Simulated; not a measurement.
## Run report: TaSi, single-point calculation

System: TaSi (Pm-3m, 2 atoms in the cell).
Method: DFT, PBEsol, PAW with the program's default frozen-core files, scalar-relativistic, no spin polarisation.

It belongs to a series of runs on one base structure; here: volume scaled by 1, PAW files, ecut 600. Figures and captions count atoms from 1; the log counts them from 0 in places.

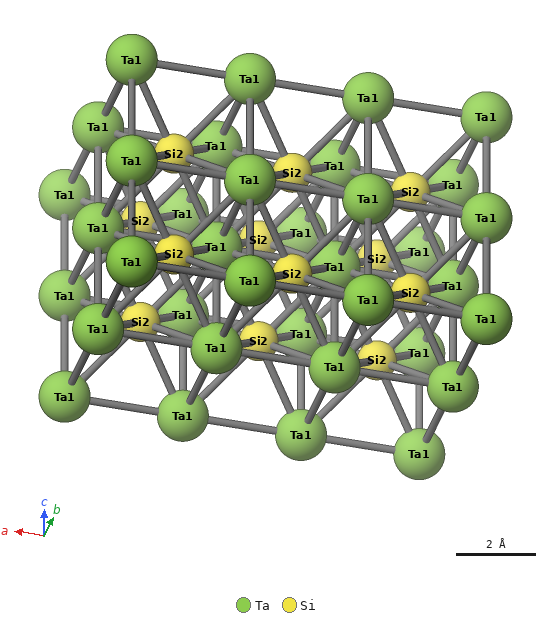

*The structure as given in the input (ball-and-stick view of the cell of the calculation, repeated 3 × 2 × 2, seen at an oblique angle; atoms are numbered from 1 in the order of the input). An atom can appear more than once, as a periodic image.*

## Input file
```yaml
crystal:
  lattice:
    - [3.1244594619, 0.0, 0.0]
    - [0.0, 3.1244594619, 0.0]
    - [0.0, 0.0, 3.1244594619]
  atoms:
    - { symbol: Ta, position: [0.0, 0.0, 0.0] }
    - { symbol: Si, position: [0.5, 0.5, 0.5] }
kpoints:
  mp_grid: { grid: [14, 14, 14] }
scf:
  occupations: { method: fermi_dirac, width: 0.05 }
hamiltonian:
  xc: pbesol
  pseudopotentials: { kind: paw }
output:
  forces: true
  stress: true
  eigenvalues: true
  write_density: true
  write_potential: true
  elf: true
  volumetric_format: npy
basis:
  ecutwfc: 600
```

Run on 1 thread of Arm Neoverse V1, 112 GiB of memory available, shared host.

Command:
```bash
dft run input.yaml --threads 1 --pin off --max-ram 2048MiB --backend cpu --events-out ev --progress --plain --runs-dir out
```

## Output
```
Engine: dft, aarch64-unknown-linux-gnu
Pseudopotentials: kind: paw
Pseudopotential: Ta, paw, valence charge 13, recommended cutoff 420 eV (normal), Ta.paw
Pseudopotential: Si, paw, valence charge 4, recommended cutoff 420 eV (normal), Si.paw
Functional definition: PBEsol
  exchange = pbesol_x
  correlation = pbesol_c
Crystal: 2 atoms, lattice volume = 30.502 Å³
Basis set: ecut = 600 eV, 1021 PW (Γ), exchange–correlation on 50×50×50 points (8 copies of the dense FFT grid, shifted against one another)
Bands: 13, of which v1, the nominal top of the filled ones, is band 9 counted from 1 (8 counted from 0)
Symmetry: 48 space group operations
Space group: Pm-3m (ITA 221), of the structure as read, at distance tolerance 3.1e-5 Å
k-points: 120 of 2744
Non-local potential: Ta, projectors of the file, l = 0: 3, l = 1: 2, l = 2: 2, l = 3: 1
Non-local potential: Si, projectors of the file, l = 0: 2, l = 1: 2, l = 2: 2
PAW form: soft (Blöchl's): semilocal exchange-correlation on the pseudo side does not see the compensation charge
PAW frozen core: Ta, regenerated for the run's functional, and the local potential with it (the file was generated under x = pbe(κ = 0.804, μ = 0.2195149727645171), c = pbe(β = 0.06672455060314922))
PAW frozen core: Si, regenerated for the run's functional, and the local potential with it (the file was generated under x = pbe(κ = 0.804, μ = 0.2195149727645171), c = pbe(β = 0.06672455060314922))
PAW one-centre angular grid: Ta, 590 points (default); XC on 64 Gauss nodes
PAW one-centre angular grid: Si, 110 points (default); XC on 64 Gauss nodes
Initial density: superposition of atomic densities (neutral atoms: chi_scale 0, normalization atom), corrected by the library's trained network
Initial wavefunctions: pseudopotential atomic-orbital guess
Functional: x = pbesol(κ = 0.804, μ = 0.12345679012345678), c = pbesol(β = 0.046)
SCF iter   1: F=—  HF=-10428.313163 eV  |F-HF|=—  |Δ(HF+E_count)|=         —  Δρ=5.17e-3  dr2=8.82e-3  ethr=1.77e-3  ⟨swp⟩=5.4  Hψ=9132  notcnv=0
preconditioner: auto → none  [metal: Δε(μ)=0.040 eV  Ē_g=7.855 eV  σ=0.050 eV  W_gap=0.19  n_scr=6 (ndim 8)  ℏωp=20.2 eV  f_vac=0.000  D(μ)=1.53/eV (n_scr^D=18)  sad-step TF]
SCF iter   2: F=—  HF=-10428.312253 eV  |F-HF|=—  |Δ(HF+E_count)|=   9.10e-4  Δρ=3.38e-3  dr2=4.48e-3  ethr=5.19e-5  ⟨swp⟩=1.1  Hψ=2534  notcnv=0
SCF iter   3: F=—  HF=-10428.311258 eV  |F-HF|=—  |Δ(HF+E_count)|=   9.95e-4  Δρ=3.66e-4  dr2=9.91e-6  ethr=2.64e-5  ⟨swp⟩=2.0  Hψ=1976  notcnv=0  defer=2
SCF iter   4: F=—  HF=-10428.311267 eV  |F-HF|=—  |Δ(HF+E_count)|=   8.46e-6  Δρ=5.38e-5  dr2=7.07e-7  ethr=5.83e-8  ⟨swp⟩=2.1  Hψ=2586  notcnv=0  defer=2
iter 5 did not close the SCF: its close was put off for the readings that it lacked (scf_convergence_deferred on its scf_iter line)
SCF iter   5: F=-10428.311267 eV  HF=-10428.311267 eV  |F-HF|=1.63e-8  |Δ(HF+E_count)|=   9.24e-9  Δρ=8.98e-6  dr2=2.07e-8  ethr=4.16e-9  ⟨swp⟩=2.7  Hψ=2489  notcnv=0  defer=2
SCF iter   6: F=-10428.311267 eV  HF=-10428.311267 eV  |F-HF|=3.27e-11  |Δ(HF+E_count)|=   6.07e-9  Δρ=1.74e-6  dr2=2.40e-10  ethr=1.22e-10  ⟨swp⟩=6.0  Hψ=8191  notcnv=0
SCF 1 converged in 6 iterations: F = -10428.311267 eV  dr2 = 2.40e-10
  greatest PAW one-centre occupation: 1.000 electrons in one spin orbital (limit 2), on the Ta atom at site 0 (counted from 0), in its partial waves of l = 0
```

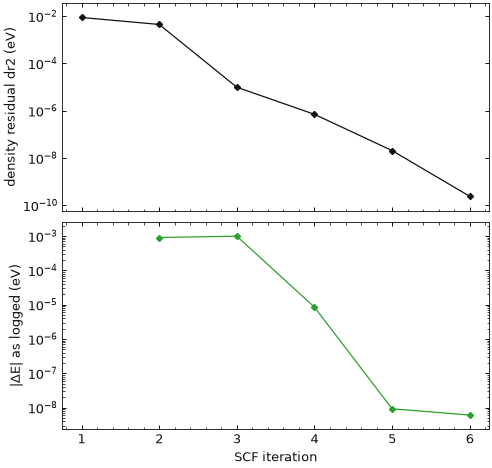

*Convergence of the self-consistent field: density residual dr2 and size of the energy change against the SCF iteration.*

The residual falls at every step.

```
SCF converged after 6 iterations
Free energy (F): -10428.311267 eV
Harris-Foulkes:  -10428.311267 eV  (|F-HF|=3.27e-11)
Internal energy: -10428.298857 eV  (E = F + TS)
E sigma→0 (E₀):  -10428.305062 eV
Entropy (-TS):   -0.012409 eV (-6.205 meV/atom)
Fermi energy:    16.184127 eV
--- Per-component energies (eV) ---
  E_band       = -99.939573
  E_kinetic    = 410.358573
  E_local      = -688.202771  (includes V_loc(G=0)·N_el)
  E_nonlocal   = 43.610912
  E_hartree    = 252.792314
  E_xc         = -273.695264
  E_vxc        = -253.303681  (∫ρ·V_xc dr)
  E_paw        = -8771.673530  (= ΣΔE_a)
  E_vpaw       = -117.987316  (= ΣTr[D̂ρ^β])
  E_aug_tail   = 0.000023  (compensation charges beyond the density's cutoff)
  E_ewald      = -1401.734323
  E_core_change = 0.245207  (= ΣΔE_core)
  E_smearing   = -0.012409  (= −TS)
  E_closure    = 0.000000  (closes the sum)
  Σ components = -10428.311267   (vs F -10428.311267, Δ=0.00e0)
--- Forces (eV/Å), atoms counted from 1 ---
  atom   1  Ta    -0.00000000     0.00000000    -0.00000000
  atom   2  Si     0.00000000    -0.00000000     0.00000000
  max |Σ_I F_I| component: 1.31e-31 eV/Å
--- Stress (GPa, compression-positive) ---
       -0.002564       0.000000       0.000000
        0.000000      -0.002564       0.000000
        0.000000       0.000000      -0.002564
  P = ⅓ Tr σ = -0.0026 GPa (-0.026 kbar)
--- Band table (eV; the first three rows and the last of 120) ---
  k-point 0: bands = ["-51.2889", "-17.6975", "-17.6975", "-17.6975", "4.1703", "13.3169", "13.3169", "18.5727", "18.5727", "18.5727", "19.0672", "19.0672", "19.0672"]
  k-point 1: bands = ["-51.2880", "-17.7178", "-17.6957", "-17.6957", "4.2679", "13.2767", "13.3668", "17.9245", "17.9245", "18.3503", "19.0944", "19.7532", "19.7532"]
  k-point 2: bands = ["-51.2857", "-17.7745", "-17.6906", "-17.6906", "4.5561", "13.0636", "13.5121", "17.1461", "17.1461", "18.0149", "19.1722", "20.6528", "20.6528"]
  k-point 119: bands = ["-51.2386", "-17.9847", "-17.9847", "-17.9847", "10.7631", "10.7631", "10.7631", "12.3522", "19.6153", "19.6153", "19.6153", "21.6813", "21.6813"]
```

## File rho_z.tsv
```
# z_ang	rho[e/angstrom^3]
# format = dft-planar-average/11
# lattice	3.124459462	0.000000000	0.000000000
# lattice	0.000000000	3.124459462	0.000000000
# lattice	0.000000000	0.000000000	3.124459462
# sites	2
# site	73	0.000000000	0.000000000	0.000000000
# site	14	1.562229731	1.562229731	1.562229731
0.000000	1.020520e0
0.124978	1.005612e0
0.249957	9.534901e-1
0.374935	8.544667e-1
0.499914	7.179195e-1
0.624892	5.740052e-1
0.749870	4.552569e-1
0.874849	3.774528e-1
0.999827	3.358452e-1
1.124805	3.134564e-1
1.249784	2.983373e-1
1.374762	2.880429e-1
1.499741	2.826692e-1
1.624719	2.826692e-1
1.749697	2.880429e-1
1.874676	2.983373e-1
1.999654	3.134564e-1
2.124632	3.358452e-1
2.249611	3.774528e-1
2.374589	4.552569e-1
2.499568	5.740052e-1
2.624546	7.179195e-1
2.749524	8.544667e-1
2.874503	9.534901e-1
2.999481	1.005612e0
```

## File v_z.tsv
```
# z_ang	v_es[eV]	v_tot[eV]
# format = dft-planar-average/11
# xc	pbesol
# density_cutoff_ev	2400
# datasets	Ta=:simpson_from_first_knot:soft:shift=-1016877	Si=:simpson_from_first_knot:soft:shift=-540422
# lattice	3.124459462	0.000000000	0.000000000
# lattice	0.000000000	3.124459462	0.000000000
# lattice	0.000000000	0.000000000	3.124459462
# sites	2
# site	73	0.000000000	0.000000000	0.000000000
# site	14	1.562229731	1.562229731	1.562229731
0.000000	7.433743e-1	-1.349274e1
0.124978	1.167980e0	-1.298846e1
0.249957	2.352024e0	-1.156769e1
0.374935	4.044669e0	-9.489454e0
0.499914	5.893224e0	-7.143828e0
0.624892	7.557076e0	-4.935040e0
0.749870	8.724125e0	-3.266082e0
0.874849	9.099810e0	-2.505212e0
0.999827	8.717673e0	-2.714365e0
1.124805	7.839284e0	-3.674363e0
1.249784	6.800911e0	-4.888552e0
1.374762	5.940408e0	-5.888013e0
1.499741	5.462324e0	-6.438788e0
1.624719	5.462324e0	-6.438788e0
1.749697	5.940408e0	-5.888013e0
1.874676	6.800911e0	-4.888552e0
1.999654	7.839284e0	-3.674363e0
2.124632	8.717673e0	-2.714365e0
2.249611	9.099810e0	-2.505212e0
2.374589	8.724125e0	-3.266082e0
2.499568	7.557076e0	-4.935040e0
2.624546	5.893224e0	-7.143828e0
2.749524	4.044669e0	-9.489454e0
2.874503	2.352024e0	-1.156769e1
2.999481	1.167980e0	-1.298846e1
```

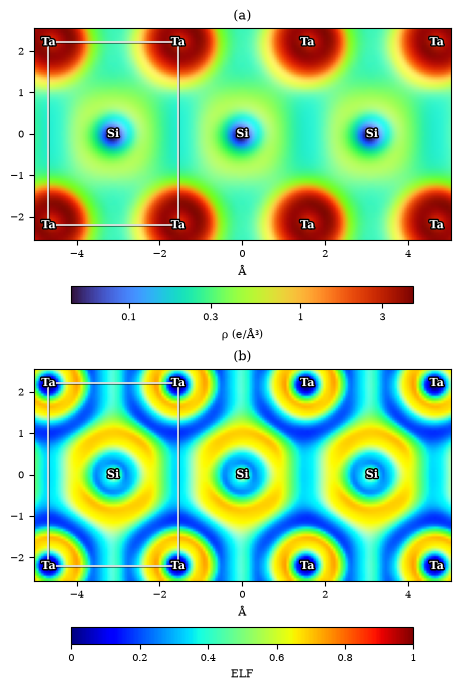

*(a) valence pseudo-density; (b) ELF on the (110) plane of the conventional cell.*

Ta–Si (2.71 Å): ρ is about 0.33 e/Å³ halfway; the ELF is about 0.35 at the midpoint. Ta–Ta (3.12 Å): the density is about 0.26 e/Å³ at the midpoint; the ELF is about 0.40 at the midpoint (no shared electron pair). Away from the nuclei the density in this plane falls to 0.21 e/Å³ at its lowest. The strong features right at Ta lie inside the PAW spheres (semicore, d or f shells) and say nothing about bonding. Core electrons are frozen (PAW), so the fields are smoothed inside the atomic spheres.

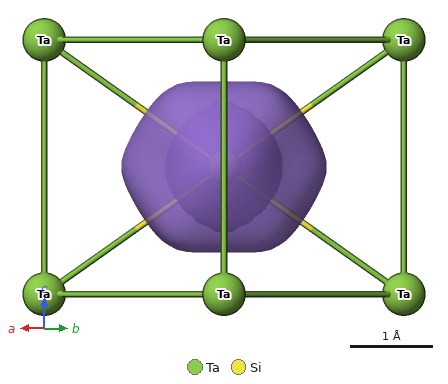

*Isosurface of the electron localisation function at 0.6 (purple), seen along [110]. Core shells and regions of very low density are left out. Sticks mark near contacts. The outline is the cell set on symmetry axes.*

Values along the shortest contacts: Ta–Si (2.71 Å): the ELF is about 0.35 at the midpoint. Ta–Ta (3.12 Å): the ELF is about 0.40 at the midpoint; no localised pair between them.

## Results in brief

```csv
quantity,value
outcome,converged
space group (tolerance 0.01 Å),Pm-3m (221)
electrons treated,17
free energy,−10428.3113 eV
Fermi energy,16.184 eV
pressure,0.00 GPa
largest force (length of the vector),under 0.001 eV/Å
wall time,6.6 s
peak memory,0.35 GiB
```

## Remarks

Spin–orbit coupling is left out, which matters for Ta.
